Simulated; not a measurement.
MgSn$_{3}$S$_{6}$ (10 atoms in the cell), run with an electronic-structure code.

```
crystal:
  lattice:
    - [6.4724628213, 0.0, 0.0]
    - [-3.2362314107, 5.6053172283, 0.0]
    - [0.0, 0.0, 6.7970504075]
  atoms:
    - { symbol: Mg, position: [0.0, 0.0, 0.0] }
    - { symbol: Sn, position: [0.3333333333, 0.6666666667, 0.0] }
    - { symbol: Sn, position: [0.6666666667, 0.3333333333, 0.0] }
    - { symbol: Sn, position: [0.0, 0.0, 0.5] }
    - { symbol: S, position: [0.3390196304, 0.0, 0.214912582] }
    - { symbol: S, position: [0.0, 0.3390196304, 0.214912582] }
    - { symbol: S, position: [0.6609803696, 0.6609803696, 0.214912582] }
    - { symbol: S, position: [0.0, 0.6609803696, 0.785087418] }
    - { symbol: S, position: [0.6609803696, 0.0, 0.785087418] }
    - { symbol: S, position: [0.3390196304, 0.3390196304, 0.785087418] }
basis:
  ecutwfc: 420
kpoints:
  mp_grid: { grid: [1, 1, 1] }
hamiltonian:
  xc: pbe
scf:
  occupations: { method: fixed }
  max_iter: 50
output:
  forces: true
  eigenvalues: true
  stress: true
```

Command:
```bash
dft run input.yaml --threads 4 --pin off --max-ram 8192MiB --backend cpu --events-out ev --progress --plain --runs-dir out
```

What does the convergence history look like?

Converged, in 7 iterations. The residual falls at every step. The input holds a fault (one k-point for a small cell). The SCF closed all the same, which doesn't make the results meaningful for the real system.

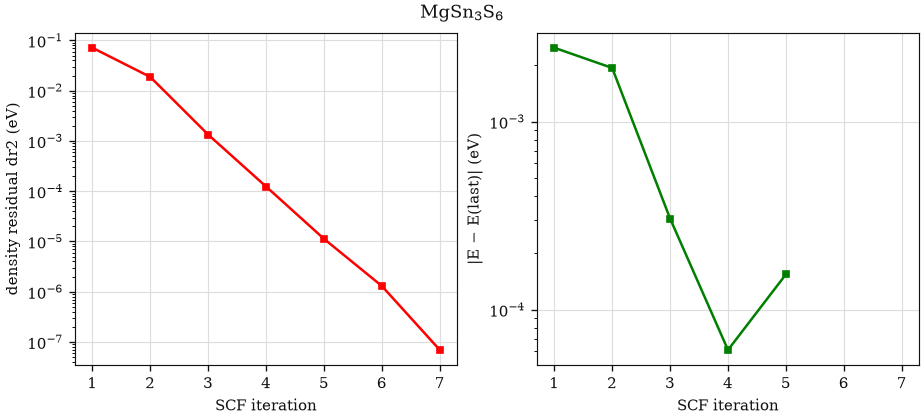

SCF iterations of a calculation: density residual dr2, distance of the Harris–Foulkes energy from its last value. Energy differences below 3 × 10⁻⁶ eV aren't drawn. The starting density is a sum of atomic densities corrected by a trained network.

The run behind this (10 atoms in its input) took 0.61 s (wall time) on 4 threads of Arm Neoverse V1, with a peak memory of 0.37 GiB. The host was shared, so the time is rough. The program was a development build.
